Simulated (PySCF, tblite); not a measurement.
# C₁₃H₁₀O: excited states, part 2 of 2

tblite 0.8.0 and PySCF 2.14.0. Atoms count from 0. Earlier steps stand in the parts before.

### 7 Excited states: TDA PBE0/def2-SVP

What the job is given:

```
{"job": {"kind": "states", "xc": "PBE0", "basis": "def2-SVP", "tda": true, "soc": true, "nstates": 10, "ntriplets": 6, "nquad": 4, "scf": {"conv": 1e-07}}, "charge": 0, "multiplicity": 1}
C     -3.202238     1.410159     0.192161
O     -3.240111     0.003030     0.230527
C     -2.107854    -0.700936     0.169982
C     -0.747995    -0.320578     0.061188
C     -0.079942     0.910194    -0.022602
C      1.293300     0.900823    -0.120838
C      2.044655    -0.331201    -0.138999
C      1.383817    -1.560029    -0.055637
C      0.011919    -1.548764     0.042696
C     -0.914763    -2.634118     0.141956
C     -2.179605    -2.124793     0.217440
C      3.397207     0.009330    -0.244148
C      3.500504     1.411843    -0.290848
C      2.240509     1.964069    -0.217916
H     -4.239286     1.737712     0.256717
H     -2.640161     1.812443     1.039607
H     -2.765550     1.767976    -0.744396
H     -0.601070     1.856126    -0.012001
H      1.934039    -2.490794    -0.068008
H     -0.642598    -3.673435     0.154293
H     -3.100919    -2.668472     0.300198
H      4.221227    -0.680748    -0.282612
H      4.423549     1.958013    -0.370634
H      1.999632     3.011914    -0.230571
```

Level: TDA PBE0/def2-SVP excited states, vertical, gas phase, spin-orbit mean-field couplings.

Output:

```text
final grid: 210632 points
cycle   1  E = -575.3803316636  dE =  2.929e+00  |g| = 6.035e-01  |ddm| = 6.275e+00
cycle   2  E = -575.1116251474  dE =  2.687e-01  |g| = 1.095e+00  |ddm| = 2.047e+00
cycle   3  E = -575.3887034194  dE = -2.771e-01  |g| = 4.966e-01  |ddm| = 1.779e+00
cycle   4  E = -575.4727153812  dE = -8.401e-02  |g| = 9.957e-02  |ddm| = 7.396e-01
cycle   5  E = -575.4749529185  dE = -2.238e-03  |g| = 4.353e-02  |ddm| = 1.433e-01
cycle   6  E = -575.4753822989  dE = -4.294e-04  |g| = 1.687e-02  |ddm| = 6.160e-02
cycle   7  E = -575.4754550554  dE = -7.276e-05  |g| = 4.135e-03  |ddm| = 2.337e-02
cycle   8  E = -575.4754604071  dE = -5.352e-06  |g| = 1.617e-03  |ddm| = 6.753e-03
cycle   9  E = -575.4754615061  dE = -1.099e-06  |g| = 5.166e-04  |ddm| = 3.279e-03
cycle  10  E = -575.4754617525  dE = -2.464e-07  |g| = 2.400e-04  |ddm| = 1.802e-03
cycle  11  E = -575.4754618032  dE = -5.073e-08  |g| = 1.610e-04  |ddm| = 8.011e-04
converged SCF energy = -575.4754618032

Singlet excitations
state   eV       nm        f     d(h-e)  d(exc)  Lambda  PR(NTO)  |dmu|/D   mu/D   main configurations
  1   1.5483   800.8   0.00230   0.461   3.821   0.692   1.010    0.827    1.346   H-1->L 0.50, H->L 0.49
  2   3.0378   408.1   0.32158   0.521   3.849   0.682   1.711    0.093    2.163   H-1->L 0.35, H->L 0.35, H->L+1 0.16
  3   4.0122   309.0   0.02075   0.378   3.705   0.666   1.144    0.593    2.499   H->L+1 0.55, H-1->L+1 0.37
  4   4.3247   286.7   0.12224   0.552   4.106   0.720   1.292    0.817    1.317   H-2->L 0.85
  5   4.7949   258.6   0.02754   0.472   3.707   0.735   1.145                     H-3->L 0.92
  6   4.9549   250.2   0.00003   0.186   3.668   0.444   1.007                     H-4->L 0.99
  7   5.6303   220.2   2.22749   0.316   3.654   0.671   2.077                     H-1->L+1 0.38, H->L+1 0.21, H->L 0.10
  8   5.6637   218.9   0.00187   0.752   4.038   0.462   1.012                     H-6->L 0.99
  9   6.0359   205.4   0.00011   0.764   3.868   0.473   1.012                     H-7->L 0.98
 10   6.0603   204.6   0.14944   0.222   4.123   0.686   1.492                     H-5->L 0.78

Triplet excitations (Tamm-Dancoff)
state   eV     d(h-e)  d(exc)  Lambda  PR(NTO)   main configurations
  1   0.9059   0.582   3.905   0.708   1.017   H->L 0.83, H-1->L 0.15
  2   1.3014   0.381   3.785   0.676   1.016   H-1->L 0.84, H->L 0.15
  3   3.0375   0.134   3.559   0.705   1.844   H-2->L 0.64, H->L+1 0.23
  4   3.4164   0.457   3.572   0.697   2.021   H->L+1 0.27, H-2->L 0.27, H-1->L+1 0.23
  5   3.5351   0.147   3.515   0.695   2.022   H->L+1 0.41, H-3->L 0.41, H-1->L+1 0.10
  6   3.7489   0.168   3.635   0.698   1.866   H-1->L+1 0.57, H-3->L 0.34
S1 - T1 = 0.6424 eV

Spin-orbit couplings |<S|Hso|T>| (cm-1)
             T1       T2       T3       T4       T5       T6
S0        0.013    0.014    0.018    0.010    0.057    0.053
S1        0.008    0.002    0.007    0.004    0.016    0.014
S2        0.009    0.013    0.003    0.002    0.008    0.014
S3        0.018    0.005    0.007    0.004    0.005    0.006
S4        0.014    0.006    0.005    0.008    0.004    0.001
S5        0.008    0.018    0.008    0.006    0.002    0.008
S6        5.519    0.370    3.511    3.744    1.447    1.895
S7        0.221    0.080    0.193    0.173    0.034    0.047
S8        8.046    2.878    7.201    6.495    1.293    1.733
S9        2.724    1.347    1.792    2.998    1.177    1.840
S10       0.072    0.033    0.068    0.084    0.015    0.040
T1 sublevels (cm-1): 0.000 0.002 0.003   radiative rates (1/s): 6.58e-06 3.51e-07 1.02e-05
```

Wall time 2 min (1 thread of Arm Neoverse V2, shared host); peak memory 1 GiB.

In short:

```
  quantity    value
S1 less T1  0.64 eV
```

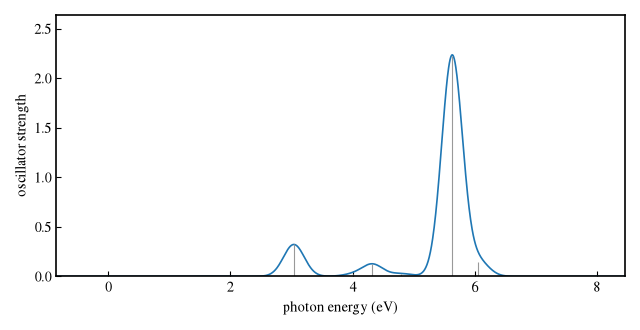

Absorption lines of the singlets. Lines are broadened to a width of 0.40 eV (Gaussian).

### 8 Excited states: TDA B3LYP/pcseg-1

Settings changed since step 7:

```diff
@@ -1,2 +1,2 @@
-{"job": {"kind": "states", "xc": "PBE0", "basis": "def2-SVP", "tda": true, "soc": true, "nstates": 10, "ntriplets": 6, "nquad": 4, "scf": {"conv": 1e-07}}, "charge": 0, "multiplicity": 1}
+{"job": {"kind": "states", "xc": "B3LYP", "basis": "pcseg-1", "tda": true, "soc": true, "nstates": 5, "ntriplets": 6, "nquad": 4, "frozen_core": false, "scf": {"guess": "atom"}}, "charge": 0, "multiplicity": 1}
 C     -3.202238     1.410159     0.192161
```

With the program's defaults for keys left out, this is: TDA B3LYP/pcseg-1 excited states, vertical, gas phase, spin-orbit mean-field couplings.

Output:

```text
final grid: 210632 points
cycle   1  E = -575.7787111953  dE =  5.369e+00  |g| = 1.502e+00  |ddm| = 6.615e+00
cycle   2  E = -575.0003117836  dE =  7.784e-01  |g| = 2.184e+00  |ddm| = 5.166e+00
cycle   3  E = -576.0675724617  dE = -1.067e+00  |g| = 1.029e+00  |ddm| = 4.398e+00
cycle   4  E = -576.4215003714  dE = -3.539e-01  |g| = 2.995e-01  |ddm| = 1.734e+00
cycle   5  E = -576.4443808301  dE = -2.288e-02  |g| = 1.290e-01  |ddm| = 5.242e-01
cycle   6  E = -576.4484854492  dE = -4.105e-03  |g| = 3.285e-02  |ddm| = 1.659e-01
cycle   7  E = -576.4487189214  dE = -2.335e-04  |g| = 1.649e-02  |ddm| = 5.322e-02
cycle   8  E = -576.4487864721  dE = -6.755e-05  |g| = 4.434e-03  |ddm| = 2.268e-02
cycle   9  E = -576.4487911819  dE = -4.710e-06  |g| = 1.710e-03  |ddm| = 6.166e-03
cycle  10  E = -576.4487921111  dE = -9.292e-07  |g| = 4.859e-04  |ddm| = 2.588e-03
cycle  11  E = -576.4487922029  dE = -9.174e-08  |g| = 2.598e-04  |ddm| = 1.015e-03
cycle  12  E = -576.4487922385  dE = -3.568e-08  |g| = 7.461e-05  |ddm| = 7.544e-04
cycle  13  E = -576.4487922410  dE = -2.489e-09  |g| = 4.672e-05  |ddm| = 1.768e-04
cycle  14  E = -576.4487922424  dE = -1.397e-09  |g| = 1.910e-05  |ddm| = 1.781e-04
cycle  15  E = -576.4487922426  dE = -1.371e-10  |g| = 9.683e-06  |ddm| = 5.184e-05
converged SCF energy = -576.4487922426

Singlet excitations
state   eV       nm        f     d(h-e)  d(exc)  Lambda  PR(NTO)  |dmu|/D   mu/D   main configurations
  1   1.5321   809.2   0.00229   0.460   3.858   0.693   1.010    0.777    1.360   H->L 0.56, H-1->L 0.43
  2   2.9933   414.2   0.29252   0.514   3.877   0.682   1.753    0.094    2.127   H-1->L 0.40, H->L 0.30, H->L+1 0.19
  3   3.9116   317.0   0.02192   0.384   3.751   0.668   1.162    0.546    2.458   H->L+1 0.48, H-1->L+1 0.43
  4   4.2001   295.2   0.11094   0.552   4.143   0.722   1.324    0.778    1.305   H-2->L 0.83
  5   4.6727   265.3   0.02541   0.456   3.739   0.734   1.156                     H-3->L 0.91

Triplet excitations (Tamm-Dancoff)
state   eV     d(h-e)  d(exc)  Lambda  PR(NTO)   main configurations
  1   0.9763   0.587   3.944   0.695   1.013   H->L 0.83, H-1->L 0.16
  2   1.3248   0.387   3.828   0.691   1.011   H-1->L 0.83, H->L 0.16
  3   3.0440   0.145   3.625   0.709   1.799   H-2->L 0.66, H->L+1 0.25
  4   3.3681   0.360   3.745   0.689   1.887   H->L+1 0.48, H-2->L 0.30, H-1->L+1 0.14
  5   3.5159   0.230   3.448   0.701   2.012   H-3->L 0.49, H-1->L+1 0.24, H->L+1 0.23
  6   3.6942   0.163   3.668   0.694   1.945   H-1->L+1 0.54, H-3->L 0.40
S1 - T1 = 0.5558 eV

Spin-orbit couplings |<S|Hso|T>| (cm-1)
             T1       T2       T3       T4       T5       T6
S0        0.011    0.010    0.020    0.015    0.047    0.039
S1        0.009    0.003    0.007    0.007    0.014    0.015
S2        0.010    0.013    0.004    0.003    0.009    0.014
S3        0.018    0.007    0.006    0.006    0.004    0.006
S4        0.014    0.007    0.006    0.010    0.002    0.001
S5        0.009    0.017    0.008    0.007    0.001    0.009
T1 sublevels (cm-1): 0.000 0.000 0.000   radiative rates (1/s): 1.6e-07 6.13e-08 5.29e-06
```

Wall time 2.1 min (1 thread of Arm Neoverse V2, shared host); peak memory 1 GiB.

From this job:

```
  quantity    value
S1 less T1  0.56 eV
```

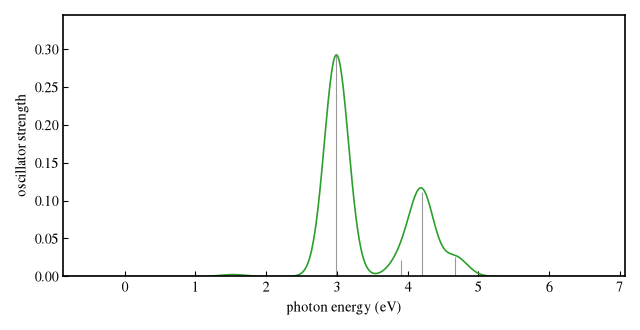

Absorption lines of the singlets. Lines are broadened to a width of 0.40 eV (Gaussian).

### 9 Excited states: TDA B3LYP/STO-3G

Settings changed since step 8:

```diff
@@ -1,2 +1,2 @@
-{"job": {"kind": "states", "xc": "B3LYP", "basis": "pcseg-1", "tda": true, "soc": true, "nstates": 5, "ntriplets": 6, "nquad": 4, "frozen_core": false, "scf": {"guess": "atom"}}, "charge": 0, "multiplicity": 1}
+{"job": {"kind": "states", "xc": "B3LYP", "basis": "STO-3G", "tda": true, "soc": true, "nstates": 4, "ntriplets": 6, "nquad": 4, "scf": {"conv": 1e-11}}, "charge": 0, "multiplicity": 1}
 C     -3.202238     1.410159     0.192161
```

Method: TDA B3LYP/STO-3G excited states, vertical, gas phase, spin-orbit mean-field couplings.

Output:

```text
final grid: 210632 points
cycle   1  E = -569.3041181414  dE =  3.341e+00  |g| = 4.535e-01  |ddm| = 7.312e+00
cycle   2  E = -569.1403022048  dE =  1.638e-01  |g| = 7.755e-01  |ddm| = 1.731e+00
cycle   3  E = -569.2843144929  dE = -1.440e-01  |g| = 4.266e-01  |ddm| = 1.874e+00
cycle   4  E = -569.3715453327  dE = -8.723e-02  |g| = 7.662e-02  |ddm| = 9.563e-01
cycle   5  E = -569.3732907548  dE = -1.745e-03  |g| = 4.029e-02  |ddm| = 1.724e-01
cycle   6  E = -569.3738211628  dE = -5.304e-04  |g| = 1.296e-02  |ddm| = 7.231e-02
cycle   7  E = -569.3738789468  dE = -5.778e-05  |g| = 3.197e-03  |ddm| = 2.081e-02
cycle   8  E = -569.3738825612  dE = -3.614e-06  |g| = 6.770e-04  |ddm| = 5.507e-03
cycle   9  E = -569.3738828814  dE = -3.202e-07  |g| = 4.256e-04  |ddm| = 2.777e-03
cycle  10  E = -569.3738829747  dE = -9.329e-08  |g| = 1.617e-04  |ddm| = 1.108e-03
cycle  11  E = -569.3738829953  dE = -2.061e-08  |g| = 8.979e-05  |ddm| = 6.215e-04
cycle  12  E = -569.3738830015  dE = -6.199e-09  |g| = 3.421e-05  |ddm| = 4.808e-04
cycle  13  E = -569.3738830018  dE = -2.724e-10  |g| = 2.391e-05  |ddm| = 8.527e-05
cycle  14  E = -569.3738830015  dE =  2.672e-10  |g| = 3.117e-05  |ddm| = 9.908e-05
cycle  15  E = -569.3738830020  dE = -4.841e-10  |g| = 3.644e-06  |ddm| = 7.368e-05
cycle  16  E = -569.3738830020  dE = -2.728e-12  |g| = 1.058e-06  |ddm| = 6.407e-06
converged SCF energy = -569.3738830020

Singlet excitations
state   eV       nm        f     d(h-e)  d(exc)  Lambda  PR(NTO)  |dmu|/D   mu/D   main configurations
  1   1.6941   731.9   0.00189   0.612   3.736   0.614   1.012    0.849    1.903   H-1->L 0.76, H->L 0.23
  2   3.5560   348.7   0.40736   0.651   3.767   0.720   1.791    0.204    2.871   H->L 0.51, H-1->L+1 0.20, H-1->L 0.16
  3   4.4450   278.9   0.02826   0.177   3.742   0.653   1.612    0.491    3.201   H->L+1 0.64, H-2->L 0.21, H-1->L+1 0.10
  4   4.6567   266.2   0.12926   0.527   3.980   0.696   1.786    0.913    1.806   H-2->L 0.66, H->L+1 0.14, H-1->L+1 0.10

Triplet excitations (Tamm-Dancoff)
state   eV     d(h-e)  d(exc)  Lambda  PR(NTO)   main configurations
  1   0.8406   0.593   3.894   0.774   1.015   H->L 0.93
  2   1.4373   0.573   3.726   0.575   1.013   H-1->L 0.93
  3   3.1866   0.192   3.713   0.700   1.267   H-2->L 0.87
  4   3.7453   0.515   3.263   0.700   1.944   H-3->L 0.54, H-1->L+1 0.26, H->L+1 0.12
  5   3.9064   0.112   3.515   0.648   1.780   H->L+1 0.67, H-3->L 0.24
  6   4.1185   0.211   3.525   0.708   1.510   H-1->L+1 0.66, H-3->L 0.18, H->L+1 0.12
S1 - T1 = 0.8534 eV

Spin-orbit couplings |<S|Hso|T>| (cm-1)
             T1       T2       T3       T4       T5       T6
S0        0.004    0.011    0.014    0.010    0.013    0.009
S1        0.003    0.000    0.002    0.008    0.008    0.006
S2        0.004    0.004    0.007    0.003    0.004    0.004
S3        0.008    0.002    0.002    0.000    0.002    0.003
S4        0.015    0.005    0.009    0.006    0.003    0.002
T1 sublevels (cm-1): 0.000 0.000 0.000   radiative rates (1/s): 7.35e-07 2.42e-07 2.2e-07
```

Wall time 21 s (1 thread of Arm Neoverse V2, shared host); peak memory 0.61 GiB.

From this job:

```
  quantity    value
S1 less T1  0.85 eV
```

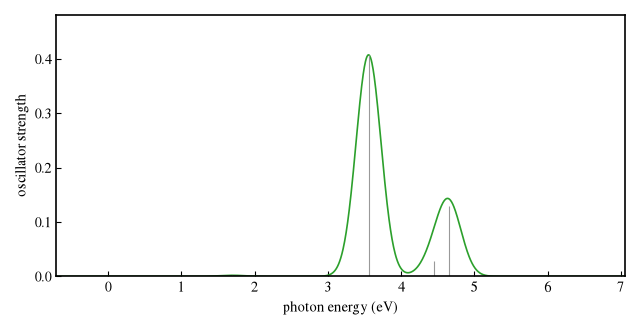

Absorption lines of the singlets. Lines are broadened to a width of 0.40 eV (Gaussian).

### 10 What came out

This closing draws on all 2 parts.

| quantity | value |
| --- | --- |
| strongest single infrared mode (GFN2-xTB) | 1566 cm⁻¹, 593 km/mol |
| zero-point energy (GFN2-xTB) | 115.2 kcal/mol |
| S1 less T1 (step 4, TDA B3LYP/def2-SVP) | 0.57 eV |
| S1 less T1 (step 5, TDA B3LYP/aug-pcseg-0) | 0.55 eV |
| S1 less T1 (step 6, TDA B3LYP/cc-pVDZ in toluene) | 0.56 eV |
| S1 less T1 (step 7, TDA PBE0/def2-SVP) | 0.64 eV |
| S1 less T1 (step 8, TDA B3LYP/pcseg-1) | 0.56 eV |
| S1 less T1 (step 9, TDA B3LYP/STO-3G) | 0.85 eV |

What this shows: All 66 modes are real, so the xTB geometry is a minimum. The strongest single mode, at 1566 cm⁻¹, is carried by C7, C5, C8, C6. GFN2-xTB is a fitted tight-binding method: band positions and strengths are rough. Its intensities can rank the bands wrongly. In steps 4, 8, the number of triplets below S1 is 2, and the largest singlet-triplet spin-orbit coupling is S0–T5, 0.05 cm⁻¹. In step 5, the number of triplets below S1 is 2, and the largest singlet-triplet spin-orbit coupling is S5–T1, 0.47 cm⁻¹. In step 6, the number of triplets below S1 is 2, and the largest singlet-triplet spin-orbit coupling is S0–T5, 0.04 cm⁻¹. In step 7, the number of triplets below S1 is 2, and the largest singlet-triplet spin-orbit coupling is S8–T1, 8.05 cm⁻¹. In step 9, the number of triplets below S1 is 2, and the largest singlet-triplet spin-orbit coupling is S4–T1, 0.01 cm⁻¹.
